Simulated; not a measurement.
**TlW4: a trial structure relaxed**

The task: take a trial cell of TlW4 to zero force and stress.

Method: DFT PBE, scalar-relativistic, plane waves, PAW.

## (1) The starting structure

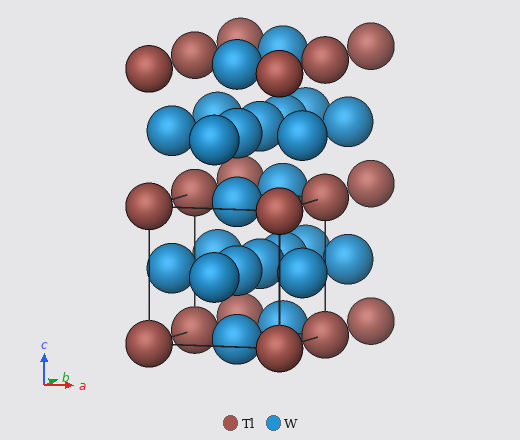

Start, viewed slightly off an axis; thallium brown, tungsten blue. 1×2×2 cells are drawn. Atoms on the faces are drawn again on the opposite ones.

Coordinates:

```cif
data_structure
_symmetry_space_group_name_H-M 'Pm-3m'
_symmetry_Int_Tables_number 221
_cell_length_a 4.5605
_cell_length_b 4.5605
_cell_length_c 4.5605
_cell_angle_alpha 90.000
_cell_angle_beta 90.000
_cell_angle_gamma 90.000
_cell_volume 94.85
loop_
_atom_site_label
_atom_site_type_symbol
_atom_site_symmetry_multiplicity
_atom_site_Wyckoff_symbol
_atom_site_fract_x
_atom_site_fract_y
_atom_site_fract_z
_atom_site_occupancy
Tl1 Tl 1 a 0.00000 0.00000 0.00000 1
W1 W 1 b 0.50000 0.50000 0.50000 1
W2 W 3 c 0.00000 0.50000 0.50000 1
```

Recipe of the guess: species swapped into a database cell of Mn4N (Pm-3m, No. 221). The dimensions are guesses.

## (2) A first look at the guess

Input file input.yaml:

```yaml
crystal:
  lattice:
    - [4.56048233, 0.0, 0.0]
    - [0.0, 4.56048233, 0.0]
    - [0.0, 0.0, 4.56048233]
  atoms:
    - { symbol: Tl, position: [0.0, 0.0, 0.0] }
    - { symbol: W, position: [0.5, 0.5, 0.5] }
    - { symbol: W, position: [0.0, 0.5, 0.5] }
    - { symbol: W, position: [0.5, 0.0, 0.5] }
    - { symbol: W, position: [0.5, 0.5, 0.0] }
basis:
  ecutwfc: 420
kpoints:
  mp_grid: { grid: [4, 4, 4] }
hamiltonian:
  xc: pbe
scf:
  occupations: { method: gaussian, width: 0.1 }
  lower_state_search: "off"
output:
  forces: true
  stress: true
  eigenvalues: true
```

Command:

```sh
dft run input.yaml --threads 1 --pin off --max-ram 2048MiB --backend cpu --events-out ev --progress --plain --runs-dir out
```

Log, shortened:

```text
Warning: RAYON_NUM_THREADS=1 ignored (pool sized by the plan → 1); use --threads N
[...]
Pseudopotentials: kind: paw
Pseudopotential: Tl, paw, valence charge 13, recommended cutoff 420 eV (normal), Tl.paw
Pseudopotential: W, paw, valence charge 14, recommended cutoff 420 eV (normal), W.paw
Functional definition: PBE
[...]
Crystal: 5 atoms, lattice volume = 94.849 Å³
Basis set: ecut = 420 eV, 1863 PW (Γ), exchange–correlation on 64×64×64 points (8 copies of the dense FFT grid, shifted against one another)
Bands: 42, of which v1, the nominal top of the filled ones, is band 35 counted from 1 (34 counted from 0)
Symmetry: 48 space group operations
Space group: Pm-3m (ITA 221), of the structure as read, at distance tolerance 4.6e-5 Å
[...]
SCF converged after 6 iterations
Free energy (F): -52970.943970 eV
[...]
E sigma→0 (E₀):  -52970.928832 eV
Entropy (-TS):   -0.030275 eV (-6.055 meV/atom)
Fermi energy:    18.225375 eV
[...]
--- Forces (eV/Å), atoms counted from 1 ---
  atom   1  Tl    -0.00000000     0.00000000    -0.00000000
  atom   2  W      0.00000000    -0.00000000    -0.00000000
  atom   3  W      0.00000000     0.00000000    -0.00000000
  atom   4  W      0.00000000    -0.00000000    -0.00000000
  atom   5  W      0.00000000     0.00000000    -0.00000000
[...]
--- Stress (GPa, compression-positive) ---
       32.095887       0.000000       0.000000
        0.000000      32.095887       0.000000
        0.000000       0.000000      32.095887
  P = ⅓ Tr σ = 32.0959 GPa (320.959 kbar)
--- Band table (eV; the first three rows and the last of 10) ---
[...]
```

It took 2.3 s on 1 thread of Arm Neoverse V1, shared host; peak memory 0.34 GiB.

Read-out: pressure 32.1 GPa, largest force 0.00 eV/Å, gap on this mesh none (metal). A cheap, loose relaxation comes first.

## (3) Rough relaxation on the coarse mesh

input.yaml, as its differences from that of step 2:

```diff
@@ -24 +24,6 @@
   eigenvalues: true
+relax:
+  adjacent_minimum: "off"
+  f_tol: 0.04
+  max_steps: 70
+  cell: { stress_tol: 0.4 }
```

Command:

```sh
dft run input.yaml --threads 1 --pin off --max-ram 2048MiB --backend cpu --events-out ev --progress --plain --runs-dir out
```

Log:

```text
Warning: RAYON_NUM_THREADS=1 ignored (pool sized by the plan → 1); use --threads N
Engine: dft, aarch64-unknown-linux-gnu
[... 4 set-up lines as earlier in the session ...]
  parameter kappa = 0.804
  parameter beta = 0.06672455060314922
  exchange = pbe_x(kappa = kappa, mu = beta*pi^2/3)
  correlation = pbe_c(beta = beta)
Crystal: 5 atoms, lattice volume = 94.849 Å³
Basis set: ecut = 420 eV, 1863 PW (Γ), exchange–correlation on 64×64×64 points (8 copies of the dense FFT grid, shifted against one another)
Bands: 42, of which v1, the nominal top of the filled ones, is band 35 counted from 1 (34 counted from 0)
[... 2 set-up lines as earlier in the session ...]
k-points: 10 of 64
Non-local potential: Tl, projectors of the file, l = 0: 2, l = 1: 2, l = 2: 2, l = 3: 1
Non-local potential: W, projectors of the file, l = 0: 3, l = 1: 2, l = 2: 2, l = 3: 1
PAW form: soft (Blöchl's): semilocal exchange-correlation on the pseudo side does not see the compensation charge
PAW one-centre angular grid: Tl, 590 points (default); XC on 64 Gauss nodes
PAW one-centre angular grid: W, 590 points (default); XC on 64 Gauss nodes
Initial density: superposition of atomic densities (neutral atoms: chi_scale 0, normalization atom), corrected by the library's trained network
Initial wavefunctions: pseudopotential atomic-orbital guess
Functional: x = pbe(κ = 0.804, μ = 0.2195149727645171), c = pbe(β = 0.06672455060314922)
SCF iter   1: F=—  HF=-52970.953246 eV  |F-HF|=—  |Δ(HF+E_count)|=         —  Δρ=1.14e-2  dr2=6.80e-2  ethr=1.77e-3  ⟨swp⟩=5.3  Hψ=1541  notcnv=0
preconditioner: auto → Kerker (q_TF=auto, 2.587 Å⁻¹)  [metal: Δε(μ)=0.052 eV  Ē_g=7.269 eV  σ=0.100 eV  W_gap=0.28  n_scr=26 (ndim 8)  ℏωp=23.2 eV  f_vac=0.000  D(μ)=5.72/eV (n_scr^D=56)]
SCF iter   2: F=—  HF=-52970.946773 eV  |F-HF|=—  |Δ(HF+E_count)|=   6.47e-3  Δρ=6.85e-3  dr2=2.59e-2  ethr=9.85e-5  ⟨swp⟩=1.1  Hψ=501  notcnv=0
SCF iter   3: F=—  HF=-52970.943951 eV  |F-HF|=—  |Δ(HF+E_count)|=   2.82e-3  Δρ=7.23e-4  dr2=2.50e-4  ethr=3.75e-5  ⟨swp⟩=2.3  Hψ=698  notcnv=0
SCF iter   4: F=—  HF=-52970.944035 eV  |F-HF|=—  |Δ(HF+E_count)|=   8.47e-5  Δρ=2.11e-4  dr2=2.92e-5  ethr=3.63e-7  ⟨swp⟩=2.2  Hψ=738  notcnv=0
SCF iter   5: F=—  HF=-52970.943969 eV  |F-HF|=—  |Δ(HF+E_count)|=   6.59e-5  Δρ=3.64e-5  dr2=7.19e-7  ethr=4.24e-8  ⟨swp⟩=2.2  Hψ=528  notcnv=0
SCF iter   6: F=-52970.943970 eV  HF=-52970.943970 eV  |F-HF|=1.29e-8  |Δ(HF+E_count)|=   4.94e-7  Δρ=7.12e-6  dr2=5.59e-8  ethr=1.45e-10  ⟨swp⟩=8.7  Hψ=1702  notcnv=0
SCF 1 converged in 6 iterations: F = -52970.943970 eV  dr2 = 5.59e-8
relax step   1: F+E_penalty+E_count = -52970.94396996 eV  Δ(F+E_penalty+E_count) = +0.000e0 eV  max|allowed force component| = 4.239e-29 eV/Å  Δτ_max = 0.0000 Å  P = +32.096 GPa  Ω = 94.849 Å³  (6 SCF iters, dr2 threshold 1.00e-7 eV, accepted)
Crystal: 5 atoms, lattice volume = 109.408 Å³
Basis set: ecut = 420 eV, 2103 PW (Γ), exchange–correlation on 64×64×64 points (8 copies of the dense FFT grid, shifted against one another)
Initial density: handed on by an earlier stage of this run
Initial wavefunctions: those handed on with the density
iter 1 solved again at ethr=9.48e-4 eV; its pass at ethr=3.10e-3 eV (dr2=6.54e-1 eV) is discarded
SCF iter   1: F=—  HF=-52972.572123 eV  |F-HF|=—  |Δ(HF+E_count)|=         —  Δρ=1.30e-2  dr2=6.54e-1  ethr=9.48e-4  ⟨swp⟩=1.0  Hψ=2169  notcnv=0
preconditioner: auto → Kerker (q_TF=auto, 2.527 Å⁻¹)  [metal: Δε(μ)=0.017 eV  Ē_g=6.603 eV  σ=0.100 eV  W_gap=0.10  n_scr=26 (ndim 8)  ℏωp=21.6 eV  f_vac=0.000  D(μ)=6.45/eV (n_scr^D=80)]
SCF iter   2: F=—  HF=-52972.489079 eV  |F-HF|=—  |Δ(HF+E_count)|=   8.30e-2  Δρ=6.43e-3  dr2=1.58e-1  ethr=9.48e-4  ⟨swp⟩=2.0  Hψ=564  notcnv=0
SCF iter   3: F=—  HF=-52972.459636 eV  |F-HF|=—  |Δ(HF+E_count)|=   2.94e-2  Δρ=1.76e-3  dr2=1.02e-2  ethr=2.29e-4  ⟨swp⟩=1.9  Hψ=515  notcnv=0
SCF iter   4: F=—  HF=-52972.456713 eV  |F-HF|=—  |Δ(HF+E_count)|=   2.92e-3  Δρ=4.00e-4  dr2=2.49e-4  ethr=1.47e-5  ⟨swp⟩=2.0  Hψ=549  notcnv=0
SCF iter   5: F=—  HF=-52972.456650 eV  |F-HF|=—  |Δ(HF+E_count)|=   6.31e-5  Δρ=1.29e-4  dr2=2.11e-5  ethr=3.61e-7  ⟨swp⟩=2.2  Hψ=564  notcnv=0
SCF iter   6: F=—  HF=-52972.456648 eV  |F-HF|=—  |Δ(HF+E_count)|=   1.65e-6  Δρ=2.89e-5  dr2=7.62e-7  ethr=3.06e-8  ⟨swp⟩=2.0  Hψ=580  notcnv=0
SCF iter   7: F=-52972.456648 eV  HF=-52972.456648 eV  |F-HF|=1.06e-8  |Δ(HF+E_count)|=   2.77e-7  Δρ=5.80e-6  dr2=3.05e-8  ethr=7.25e-10  ⟨swp⟩=8.0  Hψ=1590  notcnv=0
SCF 2 converged in 7 iterations: F = -52972.456648 eV  dr2 = 3.05e-8
relax step   2: F+E_penalty+E_count = -52972.45664840 eV  Δ(F+E_penalty+E_count) = -1.513e0 eV  max|allowed force component| = 1.399e-29 eV/Å  Δτ_max = 0.0000 Å  P = +4.265 GPa  Ω = 109.408 Å³  energy of the carried Pulay correction = -5.697e-3 eV  (7 SCF iters, dr2 threshold 5.00e-7 eV, accepted)
Crystal: 5 atoms, lattice volume = 112.040 Å³
Basis set: ecut = 420 eV, 2109 PW (Γ), exchange–correlation on 64×64×64 points (8 copies of the dense FFT grid, shifted against one another)
iter 1 solved again at ethr=2.81e-5 eV; its pass at ethr=3.10e-3 eV (dr2=1.94e-2 eV) is discarded
SCF iter   1: F=—  HF=-52972.500484 eV  |F-HF|=—  |Δ(HF+E_count)|=         —  Δρ=2.28e-3  dr2=1.92e-2  ethr=2.81e-5  ⟨swp⟩=1.0  Hψ=1886  notcnv=0
preconditioner: auto → Kerker (q_TF=auto, 2.517 Å⁻¹)  [metal: Δε(μ)=0.060 eV  Ē_g=6.416 eV  σ=0.100 eV  W_gap=0.33  n_scr=26 (ndim 8)  ℏωp=21.3 eV  f_vac=0.000  D(μ)=5.88/eV (n_scr^D=56)]
SCF iter   2: F=—  HF=-52972.498167 eV  |F-HF|=—  |Δ(HF+E_count)|=   2.32e-3  Δρ=1.01e-3  dr2=4.02e-3  ethr=2.78e-5  ⟨swp⟩=2.0  Hψ=463  notcnv=0
SCF iter   3: F=—  HF=-52972.497516 eV  |F-HF|=—  |Δ(HF+E_count)|=   6.51e-4  Δρ=2.63e-4  dr2=1.83e-4  ethr=5.83e-6  ⟨swp⟩=2.0  Hψ=515  notcnv=0
SCF iter   4: F=—  HF=-52972.497514 eV  |F-HF|=—  |Δ(HF+E_count)|=   2.17e-6  Δρ=5.35e-5  dr2=6.98e-6  ethr=2.66e-7  ⟨swp⟩=2.0  Hψ=538  notcnv=0
iter 5 did not close the SCF: its close was put off for the readings that it lacked (scf_convergence_deferred on its scf_iter line)
SCF iter   5: F=-52972.497512 eV  HF=-52972.497512 eV  |F-HF|=2.24e-7  |Δ(HF+E_count)|=   1.48e-6  Δρ=1.73e-5  dr2=4.73e-7  ethr=1.01e-8  ⟨swp⟩=2.0  Hψ=536  notcnv=0
SCF iter   6: F=-52972.497512 eV  HF=-52972.497512 eV  |F-HF|=1.24e-10  |Δ(HF+E_count)|=   2.50e-8  Δρ=4.23e-6  dr2=2.09e-8  ethr=6.86e-10  ⟨swp⟩=2.8  Hψ=1450  notcnv=0
SCF 3 converged in 6 iterations: F = -52972.497512 eV  dr2 = 2.09e-8
relax step   3: F+E_penalty+E_count = -52972.49751234 eV  Δ(F+E_penalty+E_count) = -4.086e-2 eV  max|allowed force component| = 1.601e-29 eV/Å  Δτ_max = 0.0000 Å  P = +0.891 GPa  Ω = 112.040 Å³  energy of the carried Pulay correction = -6.642e-3 eV  (6 SCF iters, dr2 threshold 5.00e-7 eV, accepted)
Crystal: 5 atoms, lattice volume = 112.756 Å³
Basis set: ecut = 420 eV, 2205 PW (Γ), exchange–correlation on 64×64×64 points (8 copies of the dense FFT grid, shifted against one another)
iter 1 solved again at ethr=2.18e-6 eV; its pass at ethr=3.10e-3 eV (dr2=1.50e-3 eV) is discarded
SCF iter   1: F=—  HF=-52972.499485 eV  |F-HF|=—  |Δ(HF+E_count)|=         —  Δρ=6.32e-4  dr2=1.44e-3  ethr=2.18e-6  ⟨swp⟩=2.2  Hψ=1872  notcnv=0
preconditioner: auto → Kerker (q_TF=auto, 2.514 Å⁻¹)  [metal: Δε(μ)=0.080 eV  Ē_g=6.382 eV  σ=0.100 eV  W_gap=0.43  n_scr=26 (ndim 8)  ℏωp=21.3 eV  f_vac=0.000  D(μ)=5.74/eV (n_scr^D=56)]
SCF iter   2: F=—  HF=-52972.499326 eV  |F-HF|=—  |Δ(HF+E_count)|=   1.59e-4  Δρ=2.74e-4  dr2=2.94e-4  ethr=2.09e-6  ⟨swp⟩=2.0  Hψ=463  notcnv=0
SCF iter   3: F=—  HF=-52972.499333 eV  |F-HF|=—  |Δ(HF+E_count)|=   7.01e-6  Δρ=6.44e-5  dr2=1.26e-5  ethr=4.26e-7  ⟨swp⟩=2.0  Hψ=499  notcnv=0
SCF iter   4: F=—  HF=-52972.499329 eV  |F-HF|=—  |Δ(HF+E_count)|=   3.34e-6  Δρ=1.70e-5  dr2=5.79e-7  ethr=1.83e-8  ⟨swp⟩=2.0  Hψ=526  notcnv=0
iter 5 did not close the SCF: its close was put off for the readings that it lacked (scf_convergence_deferred on its scf_iter line)
SCF iter   5: F=-52972.499329 eV  HF=-52972.499329 eV  |F-HF|=7.01e-9  |Δ(HF+E_count)|=   1.37e-7  Δρ=4.09e-6  dr2=2.21e-8  ethr=8.39e-10  ⟨swp⟩=2.0  Hψ=525  notcnv=0
SCF iter   6: F=-52972.499329 eV  HF=-52972.499329 eV  |F-HF|=3.64e-11  |Δ(HF+E_count)|=   2.36e-9  Δρ=1.24e-6  dr2=1.42e-9  ethr=3.20e-11  ⟨swp⟩=1.6  Hψ=1185  notcnv=0
SCF 4 converged in 6 iterations: F = -52972.499329 eV  dr2 = 1.42e-9
relax step   4: F+E_penalty+E_count = -52972.49932933 eV  Δ(F+E_penalty+E_count) = -1.817e-3 eV  max|allowed force component| = 2.077e-29 eV/Å  Δτ_max = 0.0000 Å  P = +0.041 GPa  Ω = 112.756 Å³  energy of the carried Pulay correction = -6.895e-3 eV  (6 SCF iters, dr2 threshold 5.00e-7 eV, accepted)
Basis set: ecut = 420 eV, 2205 PW (Γ), exchange–correlation on 72×72×72 points (8 copies of the dense FFT grid, shifted against one another)
Initial wavefunctions: pseudopotential atomic-orbital guess (no wavefunctions were taken with the density)
iter 1 solved again at ethr=7.69e-8 eV; its pass at ethr=3.10e-3 eV (dr2=5.30e-5 eV) is discarded
SCF iter   1: F=—  HF=-52972.504563 eV  |F-HF|=—  |Δ(HF+E_count)|=         —  Δρ=4.02e-4  dr2=1.45e-5  ethr=7.69e-8  ⟨swp⟩=3.1  Hψ=2631  notcnv=0
preconditioner: auto → Kerker (q_TF=auto, 2.514 Å⁻¹)  [metal: Δε(μ)=0.086 eV  Ē_g=6.380 eV  σ=0.100 eV  W_gap=0.45  n_scr=26 (ndim 8)  ℏωp=21.3 eV  f_vac=0.000  D(μ)=5.75/eV (n_scr^D=56)]
SCF iter   2: F=—  HF=-52972.504828 eV  |F-HF|=—  |Δ(HF+E_count)|=   2.65e-4  Δρ=2.08e-4  dr2=3.72e-6  ethr=2.10e-8  ⟨swp⟩=2.0  Hψ=470  notcnv=0
SCF iter   3: F=—  HF=-52972.504923 eV  |F-HF|=—  |Δ(HF+E_count)|=   9.51e-5  Δρ=1.13e-5  dr2=3.67e-8  ethr=5.39e-9  ⟨swp⟩=2.2  Hψ=715  notcnv=0
iter 4 did not close the SCF: its close was put off for the readings that it lacked (scf_convergence_deferred on its scf_iter line)
SCF iter   4: F=-52972.504924 eV  HF=-52972.504924 eV  |F-HF|=1.18e-9  |Δ(HF+E_count)|=   1.03e-7  Δρ=1.40e-6  dr2=2.94e-9  ethr=5.32e-11  ⟨swp⟩=2.1  Hψ=591  notcnv=0
iter 5 did not close the SCF: its close was put off for the readings that it lacked (scf_convergence_deferred on its scf_iter line)
SCF iter   5: F=-52972.504924 eV  HF=-52972.504924 eV  |F-HF|=0.00e0  |Δ(HF+E_count)|=  2.55e-10  Δρ=2.96e-7  dr2=7.11e-11  ethr=4.27e-12  ⟨swp⟩=2.0  Hψ=592  notcnv=0
SCF iter   6: F=-52972.504924 eV  HF=-52972.504924 eV  |F-HF|=2.18e-11  |Δ(HF+E_count)|=  7.28e-12  Δρ=6.93e-8  dr2=1.07e-11  ethr=1.00e-12  ⟨swp⟩=2.1  Hψ=1012  notcnv=0
SCF 5 converged in 6 iterations: F = -52972.504924 eV  dr2 = 1.07e-11
relax step   5: F+E_penalty+E_count = -52972.50492352 eV  Δ(F+E_penalty+E_count) = -5.594e-3 eV  max|allowed force component| = 8.796e-30 eV/Å  Δτ_max = 0.0000 Å  P = +0.025 GPa  Ω = 112.756 Å³  stress off target by 2.49e-2 GPa  SCF on the basis re-selected at this cell (its energy is not comparable with the rows above)  (6 SCF iters)
basis re-selected at this cell: Δ(F+E_penalty+E_count) = -5.594e-3 eV, ΔP = -0.016 GPa vs the last step (what re-selecting the basis moved, of the pressure what is left beyond the Pulay correction that the steps carried, after the strain that the cell walked since its last selection, with what the two solves' SCF thresholds leave and, on support functions, any second-order correction that the steps lacked; it is no measure of the basis error at this ecutwfc). The dense FFT grid was sized anew with the basis: this SCF ran on 36×36×36 points, the steps before it on 32×32×32, so part of this shift can come from that change (see relax.cell in the input reference). This SCF's stress stands 2.49e-2 GPa from its target on what of the cell is left free (relax.cell.stress_tol is 4.00e-1 GPa) and its largest allowed force component is 8.80e-30 eV/Å (relax.f_tol is 4.00e-2 eV/Å): within both
SCF converged after 6 iterations
Free energy (F): -52972.504924 eV
Harris-Foulkes:  -52972.504924 eV  (|F-HF|=2.18e-11)
Internal energy: -52972.476184 eV  (E = F + TS)
E sigma→0 (E₀):  -52972.490554 eV
Entropy (-TS):   -0.028740 eV (-5.748 meV/atom)
Fermi energy:    14.610132 eV
--- Per-component energies (eV) ---
  E_band       = -695.122599
  E_kinetic    = 2127.668072
  E_local      = -4952.824709  (includes V_loc(G=0)·N_el)
  E_nonlocal   = 330.529533
  E_hartree    = 1831.930003
  E_xc         = -1287.625078
  E_vxc        = -1083.403671  (∫ρ·V_xc dr)
  E_paw        = -44420.370497  (= ΣΔE_a)
  E_vpaw       = -780.951668  (= ΣTr[D̂ρ^β])
  E_aug_tail   = -0.000202  (compensation charges beyond the density's cutoff)
  E_ewald      = -6601.783306
  E_smearing   = -0.028740  (= −TS)
  E_closure    = 0.000000  (closes the sum)
  Σ components = -52972.504924   (vs F -52972.504924, Δ=0.00e0)
--- Forces (eV/Å), atoms counted from 1 ---
  atom   1  Tl     0.00000000    -0.00000000    -0.00000000
  atom   2  W      0.00000000    -0.00000000    -0.00000000
  atom   3  W      0.00000000     0.00000000    -0.00000000
  atom   4  W     -0.00000000    -0.00000000    -0.00000000
  atom   5  W      0.00000000    -0.00000000    -0.00000000
  max |Σ_I F_I| component: 2.12e-29 eV/Å
--- Stress (GPa, compression-positive) ---
        0.024902      -0.000000      -0.000000
       -0.000000       0.024902       0.000000
       -0.000000       0.000000       0.024902
  P = ⅓ Tr σ = 0.0249 GPa (0.249 kbar)
--- Band table (eV; the first three rows and the last of 10) ---
  k-point 0: bands = ["-59.7579", "-59.7073", "-59.7073", "-58.5963", "-24.8508", "-24.8508", "-24.8508", "-23.9627", "-23.9627", "-23.9627", "-23.9547", "-23.9547", "-23.9547", "-22.1692", "-22.1692", "-22.1692", "3.4783", "3.4783", "3.4885", "3.4885", "3.4885", "6.1481", "9.4618", "9.8026", "9.8026", "9.8026", "9.9144", "9.9144", "12.5185", "12.5185", "14.5198", "14.5198", "14.5198", "14.8149", "14.8149", "14.8149", "15.5514", "16.4582", "16.5335", "16.5335", "16.5335", "17.6457"]
  k-point 1: bands = ["-59.7501", "-59.7086", "-59.7073", "-58.6039", "-24.8430", "-24.8430", "-24.5477", "-23.9665", "-23.9665", "-23.9631", "-23.9576", "-23.9576", "-23.9554", "-22.5529", "-22.1728", "-22.1728", "3.4879", "3.4918", "3.4955", "3.4955", "3.5028", "6.6445", "9.2028", "9.8362", "9.9684", "10.1684", "10.1684", "10.9479", "11.8192", "12.8710", "13.6955", "13.6955", "13.9435", "14.6453", "14.8796", "14.8796", "15.6849", "15.8023", "16.5347", "17.0375", "17.0375", "17.3700"]
  k-point 2: bands = ["-59.7415", "-59.7106", "-59.7073", "-58.6117", "-24.8351", "-24.8351", "-24.0385", "-23.9724", "-23.9724", "-23.9635", "-23.9592", "-23.9586", "-23.9586", "-23.1383", "-22.1764", "-22.1764", "3.4951", "3.4975", "3.5025", "3.5025", "3.5271", "7.7366", "8.1041", "9.8711", "10.0204", "10.6488", "10.6488", "11.2996", "13.0729", "13.3823", "13.3823", "13.5669", "14.0616", "14.0794", "14.0794", "14.4820", "14.7186", "15.2548", "15.9739", "16.5360", "17.2578", "18.5104"]
  k-point 9: bands = ["-59.7106", "-59.7106", "-59.7106", "-58.6440", "-24.0238", "-24.0238", "-24.0238", "-24.0218", "-23.9274", "-23.9274", "-23.9222", "-23.9222", "-23.9222", "-23.2039", "-23.2039", "-23.2039", "3.4608", "3.4608", "3.4608", "3.5508", "3.5508", "8.2925", "11.1786", "11.1786", "11.1786", "11.9830", "11.9830", "11.9830", "12.9945", "13.5068", "13.5068", "13.5068", "14.6749", "14.6749", "14.6749", "14.7394", "14.7394", "15.3517", "15.3517", "15.5663", "15.7302", "15.7302"]
--- Relaxed structure (4 steps of the walk, 4 accepted, 1 SCFs on fresh bases) ---
  F+E_penalty+E_count = -52972.50492352 eV   max|allowed force component| = 8.796e-30 eV/Å   (the final SCF, on the basis selected at the relaxed cell)
  cell:  # Å, volume = 112.7564 Å³
    - [4.8311113945387385, 1.3000027124613842e-33, 1.5407439555097887e-33]
    - [1.5567933717130154e-33, 4.8311113945387385, 6.419766481290786e-35]
    - [1.0271626370065259e-33, 6.419766481290786e-35, 4.8311113945387385]
  atoms:
    - { symbol: Tl, position: [-3.695198400855078e-36, 8.798091430485701e-37, -2.6394274292422112e-37] }
    - { symbol: W, position: [0.5, 0.5, 0.5] }
    - { symbol: W, position: [-7.214434973335688e-36, 0.5, 0.5] }
    - { symbol: W, position: [0.5, -1.759618286146582e-36, 0.5] }
    - { symbol: W, position: [0.5, 0.5, -1.1437518860121266e-36] }
```

Wall time 14 s (1 thread of Arm Neoverse V1, shared host); peak memory 0.38 GiB.

The steps of the relaxation:

```csv
step,energy from step 1 (eV/cell),largest force component (eV/Å),pressure (GPa),volume (Å³)
1,0.0000,0.0000,32.10,94.85
2,-1.5127,0.0000,4.27,109.41
3,-1.5535,0.0000,0.89,112.04
4,-1.5554,0.0000,0.04,112.76
5,-1.5610,0.0000,0.02,112.76
```

Step 1 is the start. Step 5 repeats the geometry before it on a plane-wave basis chosen anew for that cell, so its energy need not be comparable with the rows above.

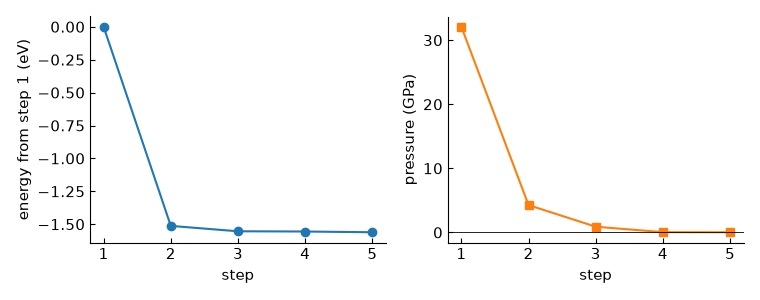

Energy and pressure along the relaxation.

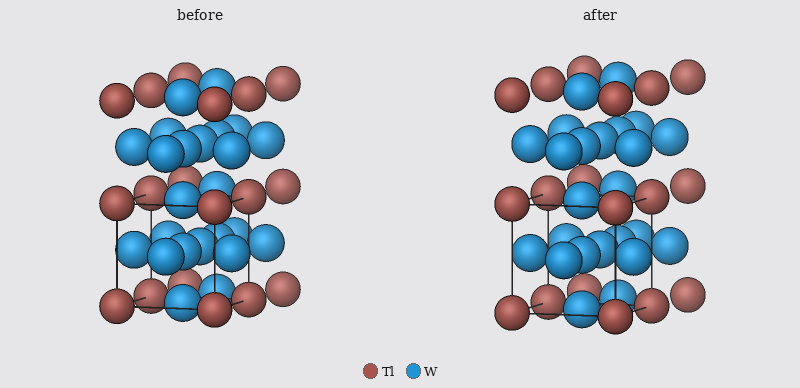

Before and after, at one scale.

|  | before | after | change |
| --- | --- | --- | --- |
| a (Å) | 4.560 | 4.831 | +5.9 % |
| b (Å) | 4.560 | 4.831 | +5.9 % |
| c (Å) | 4.560 | 4.831 | +5.9 % |
| volume (Å³/atom) | 18.97 | 22.55 | +18.9 % |
| shortest distance (Å) | 2.280 | 2.416 | +5.9 % |
| space group (0.01 Å) | Pm-3m | Pm-3m | same |

Forces and stress were held to the start's 48 operations: a distortion of lower symmetry was not tested.

(Continued in part 2 of 2.)
